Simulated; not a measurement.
The calculation's input:

```
crystal:
  periodic: [false, false, false]
  atoms:
    - { symbol: Ga, position_ang: [0.066062, -0.301941, 0.275831] }
    - { symbol: "N", position_ang: [-0.109844, -0.081711, 2.162741] }
    - { symbol: H, position_ang: [-0.900232, -0.593676, 2.574592] }
    - { symbol: H, position_ang: [0.743713, -0.361301, 2.663657] }
    - { symbol: O, position_ang: [1.719396, -0.328053, -0.42474] }
    - { symbol: H, position_ang: [1.677093, -0.412242, -1.394923] }
    - { symbol: O, position_ang: [-1.297646, -0.617163, -0.862107] }
    - { symbol: H, position_ang: [-2.140927, -0.751085, -0.392678] }
    - { symbol: S, position_ang: [-0.293415, 3.114755, 0.723383] }
    - { symbol: H, position_ang: [-1.644851, 2.950063, 0.710668] }
    - { symbol: H, position_ang: [-0.143549, 2.123855, 1.687475] }
basis:
  gaussian: { orbitals: def2-SVP }
hamiltonian:
  xc: pbe
relax:
  f_tol: 0.03
  max_steps: 50
output:
  orbitals: {}
```

Run with:

```sh
dft run input.yaml --threads 4 --pin off --max-ram 5120MiB --backend cpu --events-out ev --progress --plain --runs-dir out
```

The fields are those of the run's last geometry, not of the input's.

Level of theory: RKS PBE/def2-SVP.

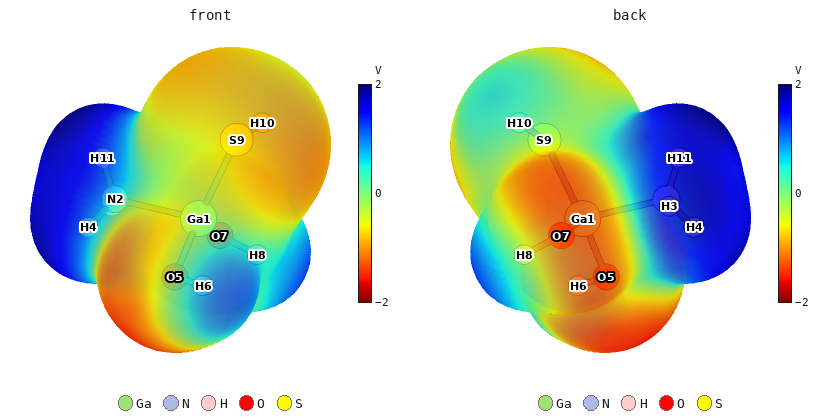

GaH$_{6}$NO$_{2}$S. The molecular electrostatic potential painted on the density surface at 0.001 e/bohr³, seen from the front and from behind; red is negative and blue positive.

Q: Describe the electrostatic potential map.

A: The most negative region (about −1.5 V) lies over O5, the most positive (about +1.9 V) over H11. O5 is a likely acceptor of a hydrogen bond.

Timing: the PBE/def2-SVP relaxation behind this (11 atoms in its input) took 30 s (wall time) on 4 threads of Intel Xeon Platinum 8581C (Emerald Rapids), with a peak memory of 0.21 GiB. The host was shared, and the program was a development build.
